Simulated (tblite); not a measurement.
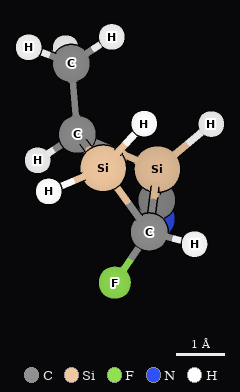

This is the input geometry for a relaxation of C4H8FNSi2. A ball-and-stick model, seen from a free direction.

Method: GFN2-xTB geometry optimisation, gas phase in tblite 0.8.0.

```xyz
16

C    -2.0007    0.5526    0.2918
C    -0.6286    0.5194   -0.3168
Si   -0.1359   -1.0862   -1.2508
C     1.6379   -0.8484   -0.6110
F     2.3939   -0.0386   -1.3566
Si    0.7998    0.0107    0.8831
C     1.7546    1.4347    1.6184
N     2.3396    2.3226    2.1028
H    -2.7620    0.6653   -0.4903
H    -2.2645   -0.3452    0.8716
H    -2.1185    1.4143    0.9617
H    -0.3690    1.4083   -0.8778
H    -0.3046   -0.9598   -2.7142
H    -0.8110   -2.2871   -0.6985
H     2.1336   -1.7846   -0.3416
H     0.3277   -0.9691    1.9168
```

What does the optimiser find from here?

After 116 geometry steps the energy has fallen by 10.3 kcal/mol. The largest move after the best rigid fit is that of H14, 1.39 Å. Largest moves by element: H 1.39 Å, F 1.30 Å, N 1.18 Å, C 0.69 Å, Si 0.57 Å. Near-neighbour distances that change, for instance: C4–F5 1.335 → 1.390 Å, Si3–C4 1.901 → 1.944 Å, Si6–H16 1.500 → 1.462 Å, C1–C2 1.501 → 1.527 Å. Among the angles between lasting bonds that change: Si3–C2–Si6 83.8° → 93.0°, C2–Si6–H16 111.5° → 120.3°, F5–C4–H15 113.6° → 104.9°. Among other motions, torsion angles change about C4–Si6 by about 45°, C2–Si6 by about 45°, C2–Si3 by about 40°. Cost: 0.95 s on 1 thread of Arm Neoverse V1, with other jobs on the host.

Final geometry:

```xyz
16

C    -2.0712    0.1462    0.4180
C    -0.7119    0.5467   -0.1511
Si   -0.0160   -0.6124   -1.5370
C     1.3226   -1.1588   -0.2369
F     2.6411   -1.1158   -0.6759
Si    0.7855    0.2170    1.0175
C     1.9726    1.6535    1.0044
N     2.6887    2.5471    0.9930
H    -2.8509    0.2604   -0.3331
H    -2.0683   -0.8921    0.7442
H    -2.3341    0.7680    1.2728
H    -0.7796    1.5899   -0.4673
H     0.5758    0.0870   -2.6705
H    -0.9137   -1.6904   -1.9510
H     1.1872   -2.1738    0.1494
H     0.5646   -0.1637    2.4121
```

After the run, drawn alike:

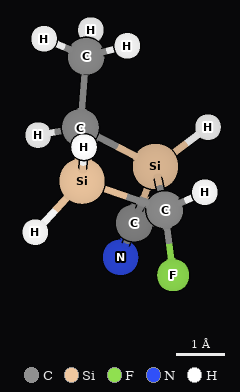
